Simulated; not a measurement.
# Two runs on C2H8OZn

System: C2H8OZn.
Method of the first run: RKS CAM-B3LYP-D4/def2-TZVPP.

The geometry comes from this level: PBE0-D4/def2-TZVP. Text and figures count atoms from 1; the logs count them from 0 in places.

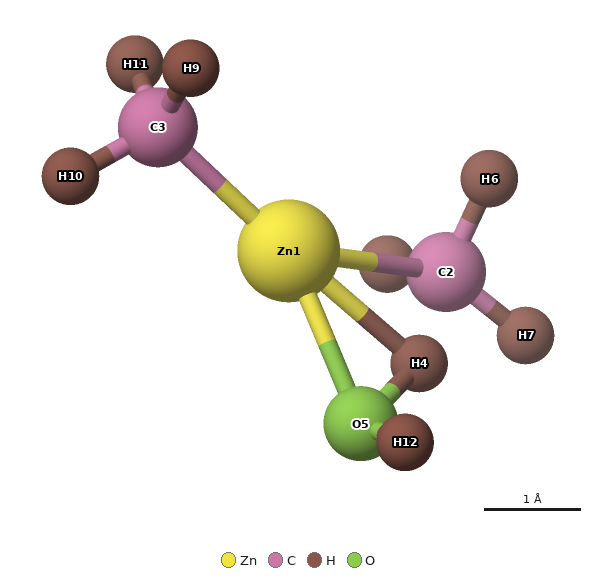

**Figure 1.** The structure as given in the input (ball-and-stick view, seen at a tilt; atoms are numbered from 1 in the order of the input). Sticks mark near contacts. Bond lengths as drawn: C–H 1.09 to 1.10 Å, C–Zn 1.94 to 2.20 Å, H–O 0.96 to 1.23 Å, H–Zn 1.85 Å and O–Zn 2.00 Å.

## The input, the first run
```yaml
crystal:
  periodic: [false, false, false]
  atoms:
    - {symbol: Zn, position_ang: [-0.274314, -0.257036, -0.245683]}
    - {symbol: C, position_ang: [0.698595, 1.225848, 1.060514]}
    - {symbol: C, position_ang: [-0.315768, -2.181744, -0.516974]}
    - {symbol: H, position_ang: [-0.153434, 1.577290, -0.023782]}
    - {symbol: O, position_ang: [-1.008185, 1.486634, -0.907086]}
    - {symbol: H, position_ang: [1.712780, 0.837406, 0.922476]}
    - {symbol: H, position_ang: [0.809722, 2.306424, 1.204776]}
    - {symbol: H, position_ang: [0.303333, 0.841316, 2.005824]}
    - {symbol: H, position_ang: [0.382009, -2.470125, -1.306858]}
    - {symbol: H, position_ang: [-1.315799, -2.503280, -0.815379]}
    - {symbol: H, position_ang: [-0.036666, -2.715383, 0.393351]}
    - {symbol: H, position_ang: [-0.802274, 1.852650, -1.771179]}
basis:
  gaussian: {orbitals: def2-TZVPP}
hamiltonian: {xc: {name: CAM-B3LYP}, dispersion: d4}
```

Launched with:
```bash
dft run in.yaml --threads 8 --pin off --events-out ev --progress --plain --max-ram 19148MiB
```

Hardware: 8 threads of Arm Neoverse V1, 23 GiB of memory available, shared host.

## Output (the first run)
```
Functional definition: CAM-B3LYP
  parameter alpha = 0.19
  parameter beta = 0.46
  parameter omega = 0.33/bohr
  parameter ac = 0.81
  exchange = (1 - alpha - beta)*b88_x + beta*b88_x_sr(omega) + alpha*exact_x + beta*exact_x_lr(omega)
  correlation = (1 - ac)*vwn5_c + ac*lyp_c
1529 factors; their error is unknown
344 factors; integrals over basis functions are off by at most 1.9e-5 eV
mean field evaluation 1: about -52661.3308 eV, gradient 8.3e1 eV
mean field evaluation 2: about -52656.0465 eV, gradient 1.1e2 eV
mean field evaluation 4: about -52673.3557 eV, gradient 3.3e0 eV
mean field evaluation 8: about -52673.3679 eV, gradient 2.0e-1 eV
mean field evaluation 16: about -52673.4210 eV, gradient 2.5e-4 eV
mean field -52673.42098765 eV, -1935.7125179690 hartree, gradient 4.5e-5 eV, S^2 0.000000; 0 other end points of the search recorded, 0 dependent functions left out
reference -52673.42113270 eV, -1935.7125232996 hartree; 29, 29 occupied and 240, 240 virtual orbitals, 1529 factors
Total energy: -52673.57156574 eV, -1935.7180516119 hartree
```

The input of the second run differs as follows (lines with − go, lines with + come):
```diff
-    - {symbol: Zn, position_ang: [-0.274314, -0.257036, -0.245683]}
-    - {symbol: C, position_ang: [0.698595, 1.225848, 1.060514]}
-    - {symbol: C, position_ang: [-0.315768, -2.181744, -0.516974]}
-    - {symbol: H, position_ang: [-0.153434, 1.577290, -0.023782]}
-    - {symbol: O, position_ang: [-1.008185, 1.486634, -0.907086]}
-    - {symbol: H, position_ang: [1.712780, 0.837406, 0.922476]}
-    - {symbol: H, position_ang: [0.809722, 2.306424, 1.204776]}
-    - {symbol: H, position_ang: [0.303333, 0.841316, 2.005824]}
-    - {symbol: H, position_ang: [0.382009, -2.470125, -1.306858]}
-    - {symbol: H, position_ang: [-1.315799, -2.503280, -0.815379]}
-    - {symbol: H, position_ang: [-0.036666, -2.715383, 0.393351]}
-    - {symbol: H, position_ang: [-0.802274, 1.852650, -1.771179]}
+    - {symbol: Zn, position_ang: [-0.756937, -0.256749, -1.057471]}
+    - {symbol: C, position_ang: [0.901565, 1.297002, 1.295067]}
+    - {symbol: C, position_ang: [-0.305405, -2.037450, -0.497335]}
+    - {symbol: H, position_ang: [0.368373, 1.852383, 0.521974]}
+    - {symbol: O, position_ang: [-1.128917, 1.427033, -1.514680]}
+    - {symbol: H, position_ang: [1.601639, 0.594343, 0.840629]}
+    - {symbol: H, position_ang: [1.458745, 1.996027, 1.918664]}
+    - {symbol: H, position_ang: [0.192355, 0.751871, 1.919019]}
+    - {symbol: H, position_ang: [0.703247, -2.298667, -0.824432]}
+    - {symbol: H, position_ang: [-1.000569, -2.769018, -0.914009]}
+    - {symbol: H, position_ang: [-0.342169, -2.110682, 0.591670]}
+    - {symbol: H, position_ang: [-1.691930, 1.553906, -2.279096]}
```

Predict how the results change.

With the same method and basis, the second run lies 38.4 kcal/mol lower.

## Output (the second run)
```
Functional definition: CAM-B3LYP
  parameter alpha = 0.19
  parameter beta = 0.46
  parameter omega = 0.33/bohr
  parameter ac = 0.81
  exchange = (1 - alpha - beta)*b88_x + beta*b88_x_sr(omega) + alpha*exact_x + beta*exact_x_lr(omega)
  correlation = (1 - ac)*vwn5_c + ac*lyp_c
1529 factors; their error is unknown
344 factors; integrals over basis functions are off by at most 2.2e-5 eV
mean field evaluation 1: about -52661.9027 eV, gradient 8.8e1 eV
mean field evaluation 2: about -52650.1168 eV, gradient 1.3e2 eV
mean field evaluation 4: about -52675.0160 eV, gradient 3.8e0 eV
mean field evaluation 8: about -52675.0439 eV, gradient 4.1e-1 eV
mean field evaluation 16: about -52675.0960 eV, gradient 3.0e-4 eV
mean field -52675.09597523 eV, -1935.7740726271 hartree, gradient 6.9e-5 eV, S^2 0.000000; 0 other end points of the search recorded, 0 dependent functions left out
reference -52675.09612330 eV, -1935.7740780689 hartree; 29, 29 occupied and 240, 240 virtual orbitals, 1529 factors
Total energy: -52675.23610989 eV, -1935.7792224811 hartree
```

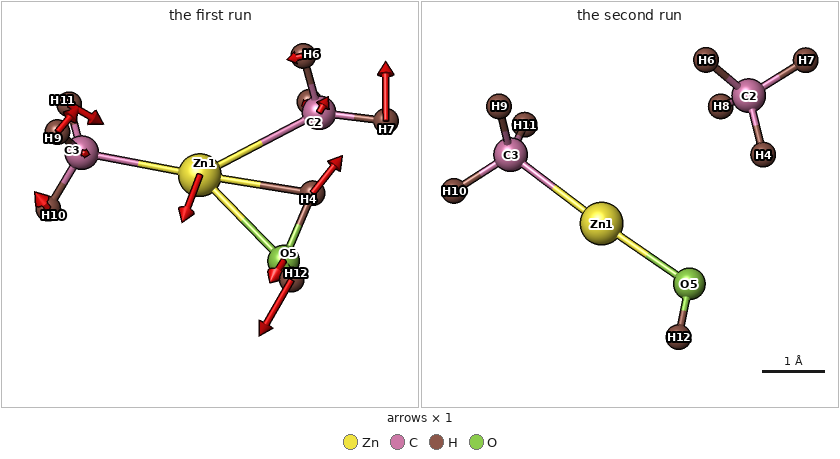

**Figure 2.** The two input geometries at one scale (ball-and-stick view, seen at a tilt). The red arrows on the first give the shifts of the atoms after the best rigid fit, at true length. H12 moves most after the best rigid fit: 1.08 Å. Largest moves by element: H 1.08 Å, Zn 0.94 Å, O 0.59 Å, C 0.33 Å. Among the contacts that change: H4–O5 1.232 → 2.563 Å, Zn1–C2 2.203 → 3.271 Å, Zn1–H4 1.852 → 2.865 Å, C2–H4 1.423 → 1.091 Å.

## The two runs side by side

| quantity | the first run | the second run |
| --- | --- | --- |
| outcome | converged | converged |
| total energy (hartree) | −1935.718052 | −1935.779222 |
| basis functions | 269 | 269 |
| wall time (shared host) | 2.1 s | 2 s |
